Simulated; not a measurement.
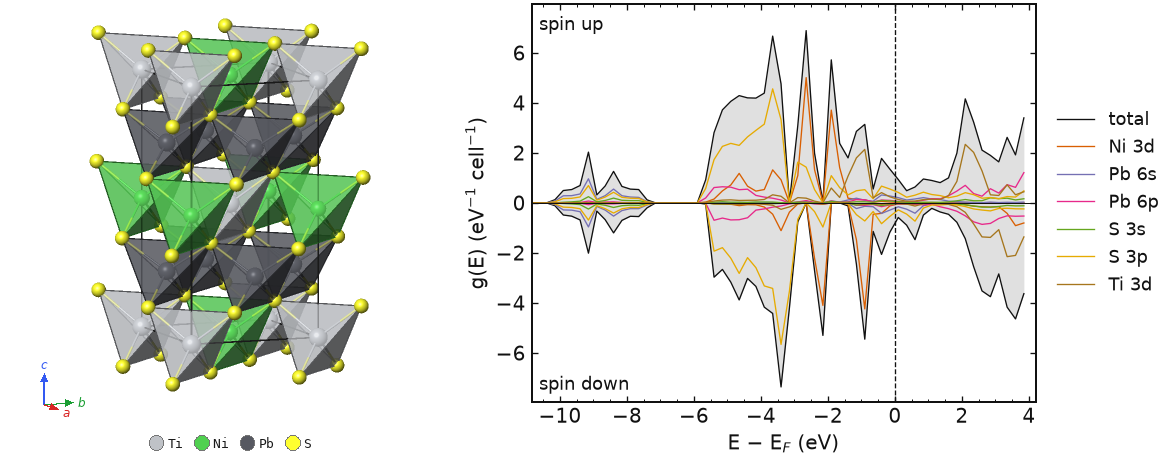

Density of states, beside the structure. Energies are counted from the Fermi level. The partial curves are projected on Löwdin-orthogonalised atomic shells. Spin-down states are drawn negative.

Structure: TiNiPb₂S₄, space group I-42m, 8 atoms in the cell, a structure borrowed from another compound, cell charge +1 e.

DFT with r2SCAN, PAW plane waves, Ueff = 3.92 eV on Ni d; Ueff = 2.16 eV on Ti d, spin-polarised, 5×5×5 k mesh, 500 eV cutoff, cold smearing of 0.27 eV.

Metal or insulator, and how many states lie at the Fermi level?

Answer. It is a metal. The density of states at the Fermi level isn't well fixed here: it changes fast, and within 0.3 eV it runs from 1.4 to 3.3 per eV and cell.

Which states dominate at the Fermi level?

Answer. By projected weight, the states within 0.3 eV of the Fermi level are S 3p (45 %) and Pb 6s (25 %).

The structure was built from a prototype or by substitution, so it need not be a known phase. The atoms aren't at rest in this cell (largest force 2.4 eV/Å), so the relaxed material can differ. The cell carries a charge of +1 e on a uniform background. Spin-orbit coupling is left out, which matters for Pb.

The run behind this (8 atoms in its input) took 8.9 min (wall time) on one thread (processor not recorded). The program was a development build.
